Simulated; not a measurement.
System: the neutral livermorium atom, configuration [Rn] 5f14 6d10 7s2 7p4. It is put inside a hard spherical wall of varying radius. Theory: scalar-relativistic Kohn-Sham, PBE, spin-unpolarised, spherical densities, point nucleus (computed with the in-house radial solver). Wanted, and plotted below: the outer orbital energies, on a scale that is linear within ±10 eV and logarithmic beyond.

The levels rise as the wall closes in: 7p goes from −5.18 eV at 20 bohr to 440.7 eV at 1.5 bohr and passes zero between 6 and 3.5 bohr. No two of the levels drawn cross. The fastest to rise is 7p (by 445.9 eV), the slowest 6d (by 205.8 eV): the wall presses hardest on the most extended orbitals.

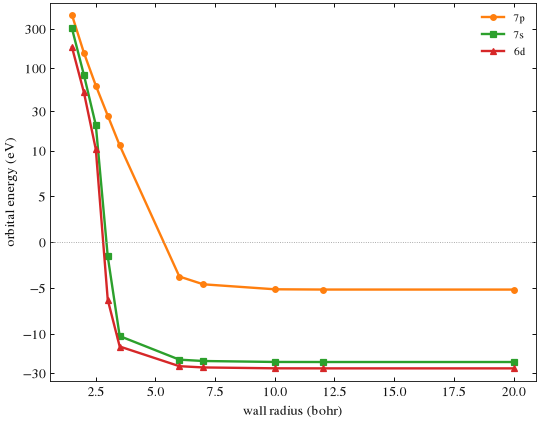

Time and hardware: 10 timed runs behind this needed 0.13 to 0.15 s of wall time each (median 0.15 s), on one thread (processor not recorded).
